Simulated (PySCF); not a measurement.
## Run report: C$_{4}$H$_{10}$O, spin–spin coupling calculation

C$_{4}$H$_{10}$O, computed with B3LYP/6-31G* H:pcJ-1 indirect spin-spin coupling, non-relativistic, gas phase (PySCF 2.14.0).

The geometry comes from this level: GFN2-xTB.

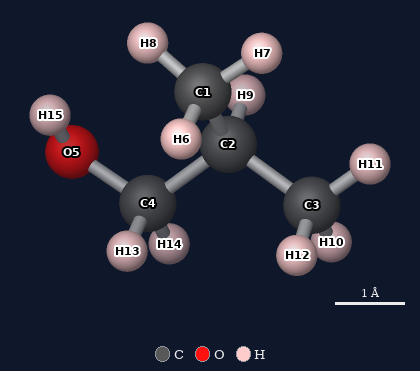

Fig. 1: The structure (ball-and-stick view, seen at a tilt; atoms are numbered from 1 in the order of the input).

## Results in brief

| quantity | value |
| --- | --- |
| outcome | converged |
| total energy | −233.680132 hartree |
| HOMO | −7.11 eV |
| LUMO | 1.07 eV |
| dipole moment | 1.58 D |
| hardware | 1 CPU thread, shared host |
| wall time | 12 s |
| peak memory | 0.83 GiB |

## Input file
```
{"job": {"xc": "B3LYP", "basis": {"default": "6-31G*", "H": "pcJ-1"}, "nuclei": ["H", "F", "P", "Si", "B"], "kind": "j"}, "charge": 0, "multiplicity": 1}
C     -0.641986     1.265086    -0.161214
C      0.200833     0.014627    -0.410967
C      1.609159     0.203083     0.145329
C     -0.445559    -1.224214     0.226027
O     -1.668625    -1.590651    -0.364587
H     -0.784021     1.420751     0.907178
H     -0.144135     2.141087    -0.570299
H     -1.618220     1.186448    -0.636731
H      0.262251    -0.159077    -1.490587
H      2.220647    -0.675177    -0.046953
H      2.088246     1.062999    -0.316602
H      1.571874     0.366431     1.220509
H     -0.574541    -1.054215     1.306024
H      0.207185    -2.090372     0.092086
H     -2.287523    -0.858818    -0.267023
```

The first line tells a small driver script what to run in PySCF; the rest is the geometry in Å.

Launched with:
```bash
OMP_NUM_THREADS=1 python <driver script> task.json out
```

## The program's output
```
coarse grid: 11632 points
cycle   1  E = -233.6092950773  dE =  3.539e-01  |g| = 7.209e-01  |ddm| = 2.914e+00
cycle   2  E = -233.5186830435  dE =  9.061e-02  |g| = 9.998e-01  |ddm| = 1.505e+00
cycle   3  E = -233.7187759915  dE = -2.001e-01  |g| = 8.589e-02  |ddm| = 9.423e-01
cycle   4  E = -233.7200918157  dE = -1.316e-03  |g| = 3.646e-02  |ddm| = 9.818e-02
cycle   5  E = -233.7204106783  dE = -3.189e-04  |g| = 5.167e-03  |ddm| = 3.658e-02
cycle   6  E = -233.7204162412  dE = -5.563e-06  |g| = 1.722e-03  |ddm| = 5.994e-03
final grid: 109760 points
cycle   7  E = -233.6801184940  dE = -3.987e-05  |g| = 7.248e-03  |ddm| = 2.133e-02
cycle   8  E = -233.6801101985  dE =  8.295e-06  |g| = 9.205e-03  |ddm| = 1.474e-02
cycle   9  E = -233.6801321955  dE = -2.200e-05  |g| = 7.313e-04  |ddm| = 8.678e-03
cycle  10  E = -233.6801322868  dE = -9.124e-08  |g| = 2.522e-04  |ddm| = 7.843e-04
cycle  11  E = -233.6801322982  dE = -1.147e-08  |g| = 4.053e-05  |ddm| = 2.078e-04
cycle  12  E = -233.6801322985  dE = -3.042e-10  |g| = 1.574e-05  |ddm| = 4.137e-05
```

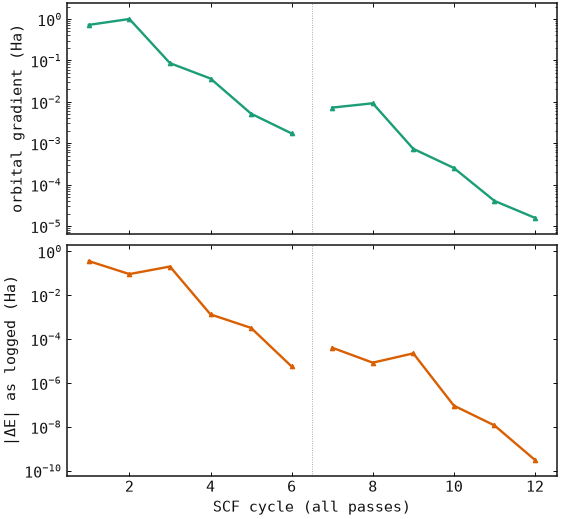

Fig. 2: Convergence of the self-consistent field: orbital gradient and size of the energy change against the SCF cycle. The dotted line marks the change from a coarse to the final integration grid. The first 6 cycles use a coarse grid, the final grid takes over at cycle 7, and the field converges after 12 cycles in all.

```
converged SCF energy = -233.6801322985

Indirect spin-spin couplings (Hz)
  i      j    bonds     total        FC       PSO       DSO        SD
  5 H    6 H    2    -14.129   -13.663     2.036    -2.503         -
  5 H    7 H    2    -12.513   -12.072     2.018    -2.459         -
  5 H    8 H    3     12.290    13.186     1.882    -2.778         -
  5 H    9 H    4     -0.756    -0.263     1.118    -1.610         -
  5 H   10 H    4     -0.434    -0.222     0.463    -0.675         -
  5 H   12 H    4      0.224    -0.270    -1.084     1.578         -
  5 H   13 H    4     -0.576    -0.083     1.055    -1.549         -
  5 H   14 H    5      0.383     0.113    -0.573     0.844         -
  6 H    7 H    2    -14.659   -14.226     2.038    -2.471         -
  6 H    8 H    3      2.559     2.661     0.341    -0.442         -
  6 H    9 H    4     -0.259     0.227     1.088    -1.574         -
  6 H   10 H    4      0.211    -0.192    -0.968     1.372         -
  6 H   11 H    4     -0.411    -0.250     0.328    -0.489         -
  6 H   12 H    4     -0.654    -0.209     1.056    -1.501         -
  6 H   13 H    4      1.193     1.723     1.292    -1.821         -
  6 H   14 H    5     -0.247    -0.029     0.579    -0.797         -
  7 H    8 H    3      4.289     4.283     0.139    -0.132         -
  7 H    9 H    4      2.686     3.211     1.301    -1.826         -
  7 H   10 H    4     -0.444     0.017     1.027    -1.488         -
  7 H   11 H    4     -0.699    -0.199     1.125    -1.625         -
  7 H   12 H    4     -0.415    -0.215     0.402    -0.602         -
  7 H   13 H    4     -1.116    -0.528     1.177    -1.766         -
  7 H   14 H    5      0.518    -0.579    -2.536     3.633         -
  8 H    9 H    3      3.449     3.508     0.266    -0.325         -
  8 H   10 H    3      3.890     3.970     0.287    -0.367         -
  8 H   11 H    3     13.412    14.320     1.896    -2.804         -
  8 H   12 H    3      9.286    10.206     1.827    -2.747         -
  8 H   13 H    3      3.060     3.069     0.251    -0.260         -
  8 H   14 H    4     -0.415    -0.214     0.372    -0.572         -
  9 H   10 H    2    -13.938   -13.432     2.132    -2.638         -
  9 H   11 H    2    -13.515   -13.039     2.076    -2.552         -
  9 H   12 H    4     -0.334    -0.187     0.403    -0.550         -
  9 H   13 H    4      0.338    -0.169    -1.104     1.611         -
  9 H   14 H    5     -0.412     0.055     1.044    -1.511         -
 10 H   11 H    2    -13.811   -13.331     2.088    -2.568         -
 10 H   12 H    4     -0.923    -0.473     1.087    -1.537         -
 10 H   13 H    4     -0.486    -0.049     1.050    -1.487         -
 10 H   14 H    5     -0.557    -0.200     0.877    -1.234         -
 11 H   12 H    4      0.209    -0.238    -0.937     1.384         -
 11 H   13 H    4     -0.327    -0.245     0.251    -0.332         -
 11 H   14 H    5     -0.267     0.022     0.674    -0.962         -
 12 H   13 H    2    -11.708   -11.328     1.572    -1.952         -
 12 H   14 H    3      1.637     1.833     0.672    -0.868         -
 13 H   14 H    3     16.036    17.435     3.173    -4.572         -
```

Hardware: one thread of Arm Neoverse V2. The machine was shared with other jobs.
